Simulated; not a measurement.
**C₂H₅F₃Sn (SnEtF3): density, localisation and related maps**

Input

```
crystal:
  periodic: [false, false, false]
  atoms:
    - {symbol: Sn, position_ang: [-0.329371, -0.447880, -1.429656]}
    - {symbol: C, position_ang: [-0.302013, -0.416154, 0.714560]}
    - {symbol: C, position_ang: [0.541891, 0.744842, 1.227787]}
    - {symbol: H, position_ang: [0.087643, -1.400110, 1.019340]}
    - {symbol: H, position_ang: [-1.356598, -0.354333, 1.025573]}
    - {symbol: H, position_ang: [0.557635, 0.740024, 2.330037]}
    - {symbol: H, position_ang: [1.584236, 0.679395, 0.880340]}
    - {symbol: H, position_ang: [0.139237, 1.718080, 0.907715]}
    - {symbol: F, position_ang: [1.447099, -0.423295, -2.181017]}
    - {symbol: F, position_ang: [-1.178001, 1.100822, -2.204764]}
    - {symbol: F, position_ang: [-1.191759, -1.941390, -2.289924]}
basis:
  gaussian: {orbitals: def2-TZVP, initial_orbitals: start.molden}
hamiltonian: {xc: pbe0, dispersion: d4}
scf: {omitted_lower_state_checks: [starts]}
output: {orbitals: {seedname: orbitals}}
```

Run with:

```sh
dft run in.yaml --threads 2 --pin off --events-out ev --progress --plain --max-ram 31744MiB --backend cpu
```

Geometry: r2SCAN-D4/def2-SVP; core potentials replace the inner electrons of Sn.

These are results of an electronic-structure code, RKS PBE0-D4/def2-TZVP, not measurements.

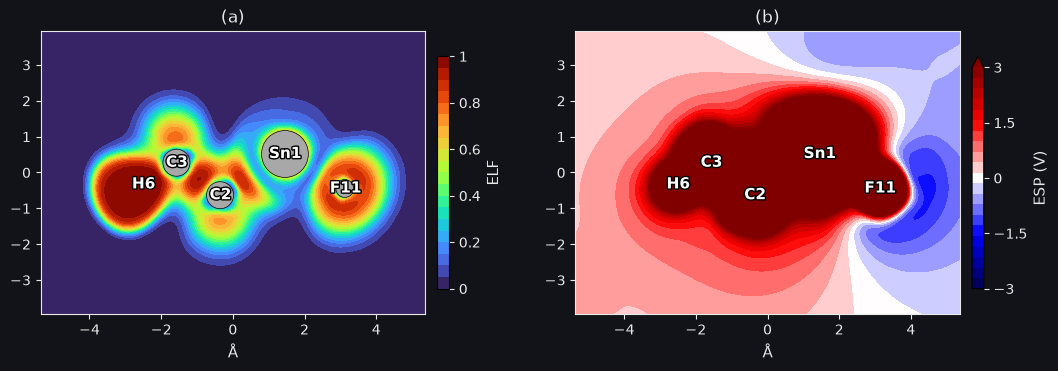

Figure 1. (a) ELF; (b) electrostatic potential on the plane of atoms C2, Sn1 and F11. Grey discs cover the atomic cores in the ELF map.

> What does the map show?

The plane passes through Sn, C, H and F nuclei.
C–C (1.52 Å): the ELF peaks at about 0.95 between the atoms, as expected for a shared electron pair.
Sn–F (1.93 Å): the ELF peaks at about 0.80 in the valence shell of F, 0.5 Å from its nucleus, and drops to about 0.15 between the two atoms.
C–Sn (2.14 Å): the ELF peaks at about 0.85 in the valence shell of C, 0.6 Å from its nucleus, and is about 0.45 at the midpoint.
C–H (1.10 Å): the ELF climbs to about 1 towards the hydrogen, as it does in any bond to H: a covalent bond by its length.
The ELF also peaks beside F11, away from the bonds: lone-pair regions.
In this plane, outside the dense part of the molecule, the potential is most negative (−1.4 V) near F11.

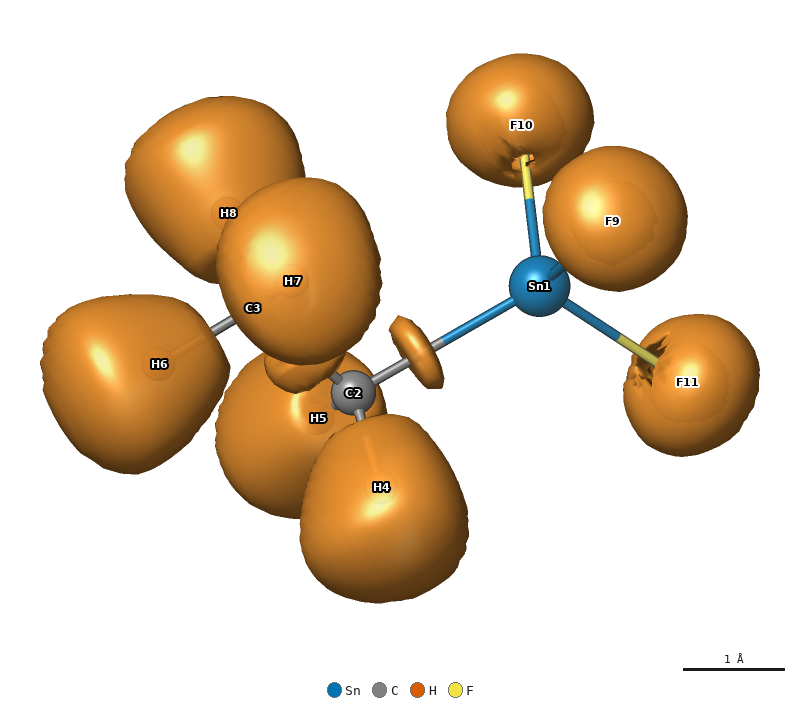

Figure 2. Isosurface of the electron localisation function at 0.8 (orange), seen at a tilt. Core shells and regions of very low density are left out.

> Where are the electrons localised?

The surface consists of one region between bonded C–C atoms (shared pairs), five regions around hydrogen nuclei, one lobe of the valence shell of C pointing towards Sn (polar bonds) and three regions wrapped around F (the valence shell of each).

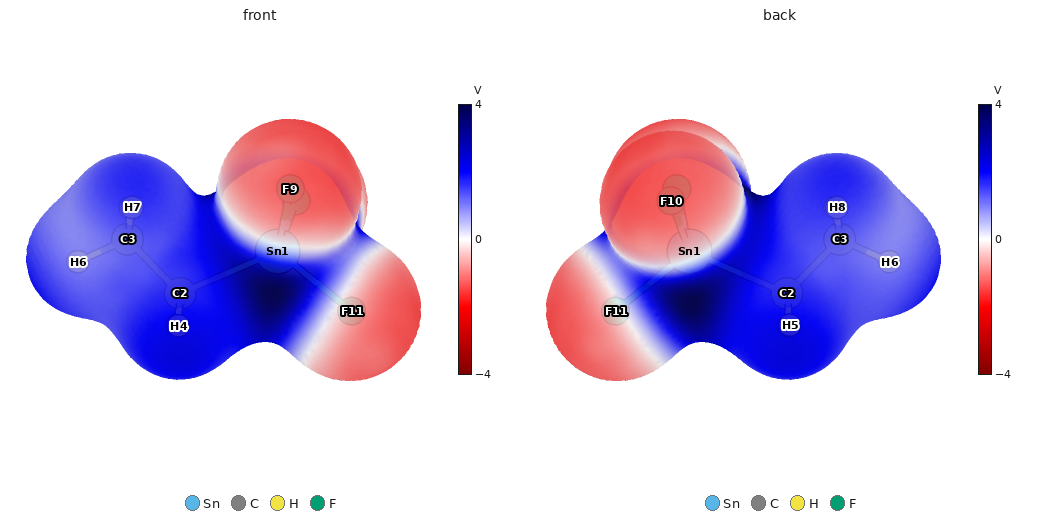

Figure 3. The molecular electrostatic potential painted on the density surface at 0.004 e/bohr³, seen from the front and from behind; red is negative and blue positive.

> Where is the surface potential most negative and most positive?

The most negative region (about −1.4 V) lies over F9, F10 and F11, the most positive (about +3.9 V) over Sn1.

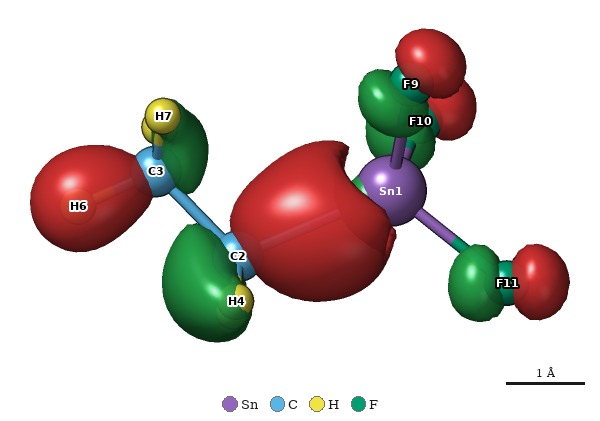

Figure 4. One frontier orbital at ±0.15 Å⁻³ᐟ² (green and red are the two phases), seen across its widest extent.

> Which orbital is it: HOMO or LUMO?

The HOMO, at −9.50 eV. It lies mainly on C2 (about 25 %), Sn1 (about 20 %), C3 (about 10 %), F11 (about 10 %), F10 (about 10 %) and F9 (about 10 %).
